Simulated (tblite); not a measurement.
**Geometry relaxation, with input and output: C₃H₄F₃**

The run: geometry relaxation of C₃H₄F₃, multiplicity 2. Method and program: GFN2-xTB geometry optimisation, gas phase (tblite 0.8.0).

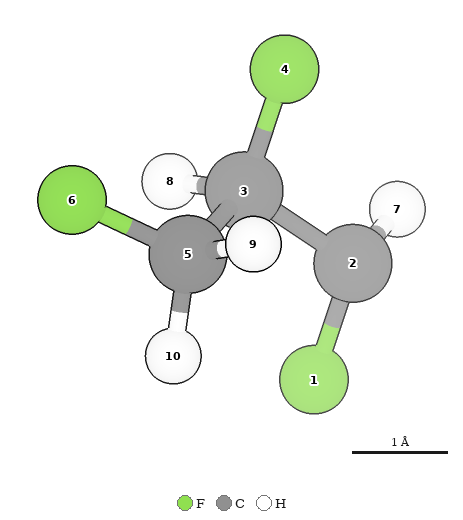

Fig. 1: The starting structure (ball-and-stick view, seen at a tilt; atoms are numbered from 1 in the order of the input).

Input:
```
{"job": {"kind": "relax", "xc": "GFN2-xTB", "basis": "xTB"}, "charge": 0, "multiplicity": 2}
F      0.824800    -1.746600     0.620500
C      0.951600    -0.379000     0.745900
C      0.324600     0.314400    -0.398100
F      0.608300     1.672800    -0.313700
C     -1.187700     0.120600    -0.412600
F     -1.724800     0.545900    -1.619400
H      2.034400    -0.128400     0.783600
H      0.741300    -0.051600    -1.341900
H     -1.634600     0.686800     0.402300
H     -1.410200    -0.951000    -0.280900
```

The first line tells a small driver script what to run in tblite; the rest is the geometry in Å.

Command:
```bash
OMP_NUM_THREADS=1 python <driver script> task.json out
```

Output:
```
step      E/eV     max force
  0    -613.91027    2.240
  1    -614.00794    1.112
  2    -614.04717    0.684
  3    -614.08386    0.577
  4    -614.11077    0.517
  5    -614.12548    0.543
  6    -614.13914    0.420
  7    -614.14817    0.241
  8    -614.15409    0.219
  9    -614.15854    0.233
 10    -614.16174    0.165
 11    -614.16376    0.125
 12    -614.16548    0.133
 13    -614.16733    0.143
 14    -614.16901    0.114
 15    -614.17020    0.089
 16    -614.17108    0.079
 17    -614.17188    0.074
 18    -614.17247    0.071
 19    -614.17285    0.060
 20    -614.17318    0.056
 21    -614.17357    0.052
 22    -614.17394    0.054
 23    -614.17421    0.048
 24    -614.17441    0.039
 25    -614.17462    0.046
 26    -614.17486    0.049
 27    -614.17505    0.034
 28    -614.17517    0.025
 29    -614.17526    0.030
 30    -614.17538    0.039
 31    -614.17555    0.047
 32    -614.17569    0.038
 33    -614.17580    0.030
 34    -614.17589    0.033
 35    -614.17604    0.042
 36    -614.17624    0.049
 37    -614.17647    0.045
 38    -614.17666    0.035
 39    -614.17686    0.051
 40    -614.17714    0.064
 41    -614.17761    0.071
 42    -614.17802    0.054
 43    -614.17840    0.050
 44    -614.17870    0.046
 45    -614.17896    0.042
 46    -614.17910    0.030
 47    -614.17917    0.036
 48    -614.17923    0.033
 49    -614.17929    0.035
 50    -614.17936    0.017
 51    -614.17937    0.012
 52    -614.17938    0.009
```

Trajectory as extended XYZ (Å, eV, eV/Å), 21 of the 53 frames kept, from step=0 to step=52:
```
10
Properties=species:S:1:pos:R:3:forces:R:3 step=0 energy=-613.91027
F     0.8248   -1.7466    0.6205   -0.0680   1.0070   0.4280
C     0.9516   -0.3790    0.7459    1.6370  -1.1980  -0.9510
C     0.3246    0.3144   -0.3981   -0.8010   0.8810   0.2060
F     0.6083    1.6728   -0.3137    0.0630  -0.5580  -0.0880
C    -1.1877    0.1206   -0.4126   -0.2240  -0.1920  -0.4540
F    -1.7248    0.5459   -1.6194    0.1980  -0.3100   0.7350
H     2.0344   -0.1284    0.7836   -0.6980  -0.1480   0.7370
H     0.7413   -0.0516   -1.3419    0.1500   0.0550  -0.3120
H    -1.6346    0.6868    0.4023   -0.1950   0.2300  -0.0670
H    -1.4102   -0.9510   -0.2809   -0.0600   0.2320  -0.2340
10
Properties=species:S:1:pos:R:3:forces:R:3 step=3 energy=-614.08386
F     0.8179   -1.7278    0.6462   -0.0700  -0.3700   0.1460
C     1.0096   -0.4079    0.6768   -0.0520   0.1610  -0.1220
C     0.3059    0.3294   -0.3987    0.2460  -0.2200  -0.2920
F     0.6134    1.6569   -0.3154    0.0400   0.1540   0.0500
C    -1.1992    0.1172   -0.4110    0.0830   0.0150   0.1860
F    -1.7236    0.5319   -1.5941   -0.1770   0.0200  -0.1620
H     2.0295   -0.1314    0.8364    0.3990   0.0590   0.4120
H     0.7398   -0.0379   -1.3526   -0.1990   0.2090  -0.2370
H    -1.6496    0.6986    0.3938   -0.1760   0.0980   0.0340
H    -1.4162   -0.9449   -0.2958   -0.0940  -0.1260  -0.0150
10
Properties=species:S:1:pos:R:3:forces:R:3 step=5 energy=-614.12548
F     0.8098   -1.7381    0.6720    0.0440   0.0210   0.0560
C     1.0447   -0.4170    0.6280    0.0640  -0.1120   0.3570
C     0.3116    0.3248   -0.4165    0.1970   0.0030  -0.0350
F     0.6191    1.6568   -0.3131    0.0030   0.0480   0.0360
C    -1.2020    0.1165   -0.3989    0.0490  -0.0070  -0.1210
F    -1.7344    0.5244   -1.5884   -0.0890   0.0310  -0.0770
H     2.0492   -0.1306    0.8959   -0.0560  -0.0540   0.1100
H     0.7250   -0.0152   -1.3782   -0.1910   0.1360  -0.4900
H    -1.6694    0.7113    0.3901    0.0140  -0.0370   0.0330
H    -1.4260   -0.9489   -0.3052   -0.0340  -0.0300   0.1310
10
Properties=species:S:1:pos:R:3:forces:R:3 step=8 energy=-614.15409
F     0.8104   -1.7427    0.6964    0.0580   0.0480   0.0390
C     1.0683   -0.4284    0.6220   -0.1510   0.0710  -0.1080
C     0.3329    0.3191   -0.4321   -0.0980  -0.0090  -0.0350
F     0.6245    1.6574   -0.3075    0.0440  -0.1060   0.0250
C    -1.1983    0.1152   -0.4017    0.0570  -0.0230  -0.0310
F    -1.7477    0.5210   -1.5892    0.0800  -0.0310   0.0540
H     2.0547   -0.1369    0.9483   -0.1380  -0.0450   0.0180
H     0.6930    0.0176   -1.4402   -0.0960   0.1100   0.0140
H    -1.6759    0.7125    0.3870    0.1890  -0.0940  -0.0570
H    -1.4344   -0.9506   -0.2973    0.0540   0.0790   0.0820
10
Properties=species:S:1:pos:R:3:forces:R:3 step=10 energy=-614.16174
F     0.8157   -1.7406    0.7029   -0.0270  -0.0490   0.0190
C     1.0598   -0.4260    0.6228   -0.0580   0.0160  -0.1540
C     0.3337    0.3169   -0.4381   -0.0620  -0.0120  -0.0770
F     0.6286    1.6516   -0.3040    0.0420   0.0140   0.0230
C    -1.1922    0.1133   -0.4066    0.0160  -0.0150   0.0500
F    -1.7456    0.5193   -1.5883    0.0330  -0.0310  -0.0340
H     2.0439   -0.1418    0.9575   -0.0910   0.0480   0.0220
H     0.6775    0.0329   -1.4576    0.0020   0.0370   0.0840
H    -1.6618    0.7049    0.3838    0.0970   0.0430   0.0520
H    -1.4320   -0.9464   -0.2868    0.0470  -0.0520   0.0150
10
Properties=species:S:1:pos:R:3:forces:R:3 step=13 energy=-614.16733
F     0.8134   -1.7431    0.7130   -0.0740  -0.0070  -0.0430
C     1.0579   -0.4301    0.5997    0.0690  -0.1130   0.0540
C     0.3301    0.3164   -0.4496    0.0710   0.0350   0.0450
F     0.6365    1.6488   -0.2986   -0.0170   0.0260   0.0120
C    -1.1890    0.1102   -0.4051   -0.0250   0.0080  -0.0200
F    -1.7424    0.5120   -1.5889   -0.0390  -0.0380   0.0080
H     2.0241   -0.1381    0.9750   -0.0840   0.0860  -0.0190
H     0.6662    0.0502   -1.4688    0.0550  -0.0260  -0.0920
H    -1.6435    0.7079    0.3881    0.0140   0.0470   0.0450
H    -1.4256   -0.9501   -0.2791    0.0300  -0.0200   0.0100
10
Properties=species:S:1:pos:R:3:forces:R:3 step=16 energy=-614.17108
F     0.8010   -1.7495    0.7176   -0.0380   0.0000  -0.0520
C     1.0635   -0.4438    0.5800   -0.0210   0.0280  -0.0020
C     0.3355    0.3169   -0.4583    0.0090  -0.0310  -0.0270
F     0.6417    1.6489   -0.2919   -0.0140  -0.0380   0.0120
C    -1.1868    0.1088   -0.4031    0.0570   0.0090   0.0010
F    -1.7463    0.5002   -1.5875   -0.0540  -0.0200   0.0540
H     2.0008   -0.1236    0.9935    0.0110   0.0210   0.0290
H     0.6623    0.0644   -1.4880    0.0330  -0.0010   0.0150
H    -1.6272    0.7160    0.3950    0.0000  -0.0320  -0.0570
H    -1.4168   -0.9544   -0.2716    0.0160   0.0650   0.0270
10
Properties=species:S:1:pos:R:3:forces:R:3 step=18 energy=-614.17247
F     0.7921   -1.7518    0.7139    0.0060   0.0130  -0.0320
C     1.0642   -0.4486    0.5740   -0.0300   0.0560  -0.0310
C     0.3394    0.3154   -0.4632   -0.0170  -0.0100  -0.0420
F     0.6425    1.6464   -0.2879    0.0180  -0.0070   0.0000
C    -1.1817    0.1091   -0.4030    0.0130  -0.0070   0.0040
F    -1.7527    0.4935   -1.5829   -0.0390   0.0030   0.0040
H     1.9901   -0.1150    1.0018    0.0130  -0.0380   0.0430
H     0.6644    0.0694   -1.4957    0.0310   0.0000   0.0400
H    -1.6195    0.7173    0.3943    0.0010  -0.0060  -0.0220
H    -1.4112   -0.9515   -0.2656    0.0050  -0.0050   0.0360
10
Properties=species:S:1:pos:R:3:forces:R:3 step=21 energy=-614.17357
F     0.7874   -1.7502    0.7058    0.0170   0.0090  -0.0200
C     1.0619   -0.4465    0.5697    0.0170  -0.0240   0.0300
C     0.3403    0.3154   -0.4689    0.0090   0.0450   0.0250
F     0.6449    1.6448   -0.2864    0.0110   0.0400  -0.0300
C    -1.1786    0.1084   -0.4039   -0.0450  -0.0040  -0.0120
F    -1.7619    0.4892   -1.5790   -0.0080  -0.0160  -0.0140
H     1.9837   -0.1149    1.0105   -0.0250  -0.0370   0.0140
H     0.6715    0.0707   -1.4967    0.0200  -0.0070  -0.0330
H    -1.6148    0.7176    0.3917    0.0020   0.0260   0.0280
H    -1.4068   -0.9505   -0.2571    0.0010  -0.0320   0.0110
10
Properties=species:S:1:pos:R:3:forces:R:3 step=23 energy=-614.17421
F     0.7856   -1.7492    0.6990    0.0080  -0.0200  -0.0180
C     1.0608   -0.4456    0.5674    0.0020  -0.0240   0.0250
C     0.3414    0.3181   -0.4723    0.0100   0.0190   0.0240
F     0.6478    1.6468   -0.2876   -0.0110   0.0250  -0.0400
C    -1.1793    0.1077   -0.4046    0.0000   0.0110   0.0080
F    -1.7692    0.4850   -1.5778    0.0130  -0.0360   0.0040
H     1.9781   -0.1180    1.0191   -0.0130  -0.0110   0.0090
H     0.6775    0.0718   -1.4992   -0.0120   0.0080  -0.0090
H    -1.6113    0.7200    0.3918    0.0010   0.0110   0.0120
H    -1.4038   -0.9524   -0.2503    0.0030   0.0160  -0.0140
10
Properties=species:S:1:pos:R:3:forces:R:3 step=26 energy=-614.17486
F     0.7847   -1.7518    0.6897    0.0010  -0.0150  -0.0240
C     1.0586   -0.4471    0.5677   -0.0260   0.0270  -0.0200
C     0.3437    0.3220   -0.4734   -0.0100  -0.0270  -0.0180
F     0.6490    1.6517   -0.2939   -0.0090  -0.0170  -0.0070
C    -1.1785    0.1086   -0.4035    0.0340   0.0080   0.0230
F    -1.7738    0.4758   -1.5764    0.0190  -0.0080   0.0010
H     1.9707   -0.1218    1.0289    0.0180   0.0050   0.0210
H     0.6803    0.0748   -1.5018   -0.0300   0.0050   0.0390
H    -1.6072    0.7236    0.3936   -0.0070   0.0000  -0.0150
H    -1.4000   -0.9517   -0.2452    0.0090   0.0220   0.0020
10
Properties=species:S:1:pos:R:3:forces:R:3 step=29 energy=-614.17526
F     0.7861   -1.7531    0.6789    0.0050   0.0070  -0.0230
C     1.0545   -0.4452    0.5709    0.0130  -0.0050   0.0070
C     0.3436    0.3233   -0.4729   -0.0010   0.0040   0.0090
F     0.6480    1.6536   -0.2999    0.0040  -0.0040   0.0150
C    -1.1763    0.1101   -0.4018   -0.0190  -0.0040  -0.0030
F    -1.7738    0.4705   -1.5758    0.0180   0.0110  -0.0100
H     1.9689   -0.1255    1.0334   -0.0040   0.0110   0.0050
H     0.6806    0.0738   -1.4982   -0.0120  -0.0210  -0.0180
H    -1.6069    0.7256    0.3930   -0.0090   0.0160  -0.0030
H    -1.3971   -0.9490   -0.2419    0.0060  -0.0150   0.0200
10
Properties=species:S:1:pos:R:3:forces:R:3 step=31 energy=-614.17555
F     0.7880   -1.7534    0.6686    0.0180   0.0060  -0.0080
C     1.0524   -0.4432    0.5736    0.0310  -0.0310   0.0170
C     0.3430    0.3236   -0.4718    0.0090   0.0240   0.0250
F     0.6475    1.6536   -0.3019    0.0100   0.0130   0.0110
C    -1.1763    0.1108   -0.4004   -0.0260  -0.0020  -0.0130
F    -1.7708    0.4690   -1.5769    0.0070  -0.0010  -0.0020
H     1.9685   -0.1264    1.0365   -0.0270   0.0070  -0.0080
H     0.6785    0.0702   -1.4960   -0.0010  -0.0210  -0.0310
H    -1.6085    0.7285    0.3917   -0.0070   0.0120  -0.0010
H    -1.3945   -0.9486   -0.2376   -0.0110  -0.0070   0.0110
10
Properties=species:S:1:pos:R:3:forces:R:3 step=34 energy=-614.17589
F     0.7909   -1.7558    0.6560    0.0290  -0.0120   0.0040
C     1.0532   -0.4448    0.5724    0.0020   0.0030  -0.0170
C     0.3439    0.3251   -0.4714   -0.0020  -0.0070  -0.0060
F     0.6492    1.6547   -0.3025    0.0100  -0.0050   0.0060
C    -1.1768    0.1115   -0.3985    0.0160   0.0080   0.0010
F    -1.7678    0.4639   -1.5780   -0.0120  -0.0090   0.0000
H     1.9622   -0.1251    1.0459   -0.0130   0.0020  -0.0010
H     0.6736    0.0679   -1.4988    0.0010   0.0050   0.0260
H    -1.6090    0.7348    0.3901   -0.0070  -0.0050  -0.0140
H    -1.3917   -0.9483   -0.2296   -0.0230   0.0230   0.0030
10
Properties=species:S:1:pos:R:3:forces:R:3 step=36 energy=-614.17624
F     0.7969   -1.7598    0.6459    0.0250  -0.0210   0.0000
C     1.0569   -0.4485    0.5658   -0.0170   0.0250  -0.0180
C     0.3455    0.3267   -0.4722   -0.0150  -0.0360  -0.0250
F     0.6532    1.6555   -0.3016    0.0030  -0.0310   0.0020
C    -1.1761    0.1129   -0.3967    0.0160   0.0100   0.0070
F    -1.7677    0.4563   -1.5784   -0.0150  -0.0020  -0.0120
H     1.9521   -0.1230    1.0590    0.0090   0.0080   0.0060
H     0.6686    0.0683   -1.5022    0.0080   0.0240   0.0420
H    -1.6096    0.7412    0.3868   -0.0010   0.0000  -0.0070
H    -1.3922   -0.9455   -0.2208   -0.0120   0.0220   0.0050
10
Properties=species:S:1:pos:R:3:forces:R:3 step=39 energy=-614.17686
F     0.8169   -1.7690    0.6191    0.0230  -0.0080  -0.0040
C     1.0613   -0.4533    0.5561   -0.0260  -0.0280   0.0260
C     0.3458    0.3268   -0.4732   -0.0060  -0.0120   0.0110
F     0.6615    1.6529   -0.3002   -0.0120  -0.0170  -0.0020
C    -1.1756    0.1175   -0.3939   -0.0390   0.0000  -0.0070
F    -1.7679    0.4412   -1.5813   -0.0040   0.0030  -0.0090
H     1.9326   -0.1186    1.0827    0.0240   0.0220   0.0060
H     0.6612    0.0674   -1.5020    0.0300   0.0150  -0.0380
H    -1.6129    0.7556    0.3782    0.0110   0.0350   0.0170
H    -1.3954   -0.9364   -0.2000   -0.0010  -0.0100  -0.0010
10
Properties=species:S:1:pos:R:3:forces:R:3 step=42 energy=-614.17802
F     0.8570   -1.7837    0.5803    0.0210  -0.0020   0.0050
C     1.0568   -0.4590    0.5607   -0.0260  -0.0310   0.0200
C     0.3421    0.3215   -0.4696    0.0190   0.0310   0.0020
F     0.6677    1.6445   -0.2995   -0.0200   0.0430   0.0240
C    -1.1822    0.1252   -0.3924    0.0040  -0.0180   0.0060
F    -1.7669    0.4267   -1.5900    0.0010  -0.0010   0.0370
H     1.9161   -0.1111    1.1006   -0.0020   0.0030  -0.0080
H     0.6603    0.0638   -1.4975    0.0060  -0.0340  -0.0410
H    -1.6185    0.7792    0.3680    0.0230   0.0360  -0.0230
H    -1.4048   -0.9231   -0.1750   -0.0260  -0.0260  -0.0200
10
Properties=species:S:1:pos:R:3:forces:R:3 step=44 energy=-614.17870
F     0.8808   -1.7913    0.5621    0.0120   0.0050   0.0020
C     1.0497   -0.4624    0.5694   -0.0190   0.0230  -0.0210
C     0.3406    0.3195   -0.4662    0.0070  -0.0020  -0.0250
F     0.6678    1.6425   -0.2976   -0.0190   0.0160   0.0250
C    -1.1860    0.1282   -0.3919    0.0410  -0.0120   0.0180
F    -1.7659    0.4221   -1.5931   -0.0060  -0.0010   0.0260
H     1.9111   -0.1070    1.1021   -0.0010  -0.0130   0.0040
H     0.6628    0.0580   -1.4946   -0.0190  -0.0230   0.0260
H    -1.6202    0.7925    0.3618    0.0260   0.0100  -0.0350
H    -1.4129   -0.9181   -0.1662   -0.0230  -0.0030  -0.0200
10
Properties=species:S:1:pos:R:3:forces:R:3 step=47 energy=-614.17917
F     0.8980   -1.7948    0.5485   -0.0050  -0.0080  -0.0080
C     1.0457   -0.4639    0.5710    0.0270   0.0230   0.0070
C     0.3403    0.3187   -0.4658   -0.0070  -0.0090   0.0120
F     0.6674    1.6418   -0.2933   -0.0180  -0.0170  -0.0060
C    -1.1854    0.1291   -0.3907   -0.0110   0.0030  -0.0100
F    -1.7661    0.4174   -1.5928   -0.0050  -0.0010  -0.0130
H     1.9042   -0.1051    1.1066    0.0000  -0.0050   0.0090
H     0.6616    0.0523   -1.4920   -0.0010   0.0030   0.0010
H    -1.6182    0.8030    0.3538    0.0180   0.0090   0.0120
H    -1.4200   -0.9144   -0.1596    0.0010   0.0030  -0.0050
10
Properties=species:S:1:pos:R:3:forces:R:3 step=49 energy=-614.17929
F     0.9058   -1.7970    0.5380    0.0020   0.0190  -0.0010
C     1.0463   -0.4646    0.5701    0.0230  -0.0230   0.0130
C     0.3399    0.3180   -0.4656   -0.0010   0.0040   0.0130
F     0.6677    1.6405   -0.2935   -0.0150   0.0030  -0.0050
C    -1.1860    0.1304   -0.3900   -0.0160   0.0010  -0.0120
F    -1.7665    0.4125   -1.5939    0.0020   0.0010  -0.0030
H     1.8991   -0.1050    1.1146   -0.0090  -0.0040  -0.0010
H     0.6599    0.0513   -1.4914    0.0040  -0.0040  -0.0120
H    -1.6171    0.8095    0.3511    0.0140   0.0030   0.0080
H    -1.4214   -0.9115   -0.1537   -0.0040   0.0010   0.0000
10
Properties=species:S:1:pos:R:3:forces:R:3 step=52 energy=-614.17938
F     0.9136   -1.7986    0.5311    0.0000  -0.0060   0.0000
C     1.0477   -0.4664    0.5696   -0.0020   0.0040  -0.0050
C     0.3397    0.3169   -0.4650    0.0010  -0.0010  -0.0050
F     0.6660    1.6396   -0.2927   -0.0060   0.0020  -0.0040
C    -1.1871    0.1313   -0.3900    0.0040  -0.0020   0.0010
F    -1.7670    0.4092   -1.5950    0.0050   0.0070   0.0000
H     1.8948   -0.1044    1.1205   -0.0010   0.0010   0.0030
H     0.6588    0.0503   -1.4917    0.0040  -0.0010   0.0020
H    -1.6141    0.8156    0.3489    0.0000  -0.0060   0.0010
H    -1.4247   -0.9093   -0.1499   -0.0040   0.0020   0.0060
```

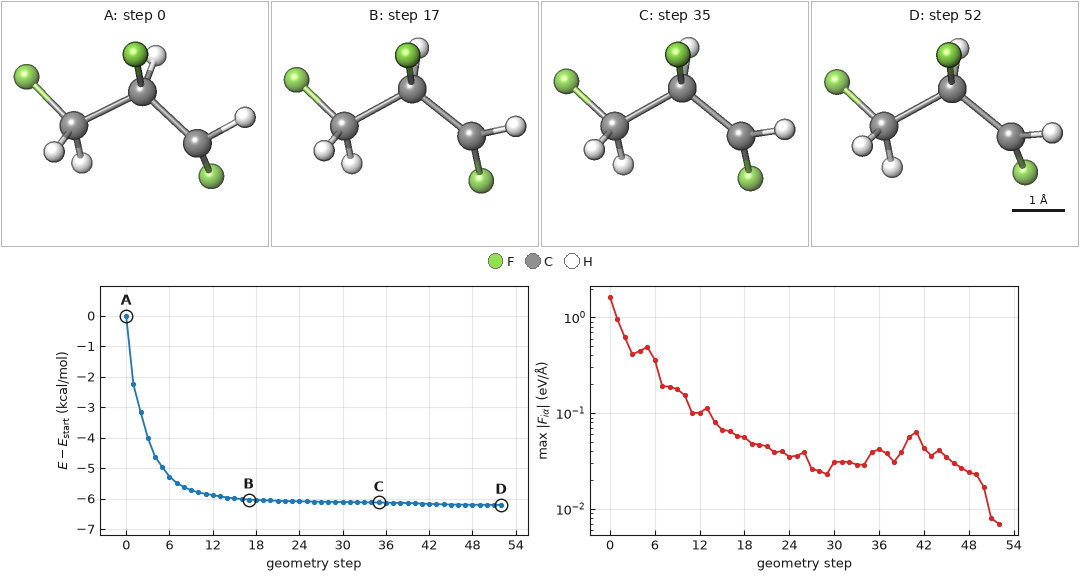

Fig. 2: Frames of the relaxation (ball-and-stick view, seen at a tilt) above the curves, on which the letters mark them (steps are counted from 0).

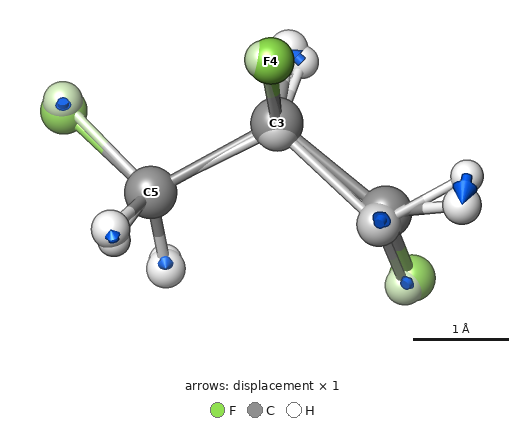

Fig. 3: Start (faint) and end (solid) with the displacements as blue arrows, at true length (ball-and-stick view, seen at a tilt). The two geometries are laid on each other by the best rigid fit. The largest move after the best rigid fit is that of H7, 0.37 Å. By element the largest moves are H 0.37 Å, C 0.22 Å, F 0.14 Å. Among the contacts that change: F1–C2 1.379 → 1.339 Å, C2–H7 1.112 → 1.073 Å, C3–F4 1.390 → 1.373 Å, C3–C5 1.525 → 1.540 Å. Among the angles that change: C3–C2–H7 109.5° → 124.0°, F1–C2–H7 108.4° → 115.4°, F1–C2–C3 110.9° → 117.3°. After 52 geometry steps the energy has fallen by 6.21 kcal/mol. Largest force component: 1.6 eV/Å at the start, 0.007 eV/Å at the end. (Atoms are counted from 1 in the order of the input.)

Results in brief:

- outcome: converged
- total energy: −614.1794 eV
- hardware: 1 CPU thread, shared host
- peak memory: 0.53 GiB

Run time: the GFN2-xTB geometry optimisation behind this (10 atoms in its input) took 0.3 s of wall time on one thread of Arm Neoverse N1. The machine was shared with other jobs, which can slow a run.
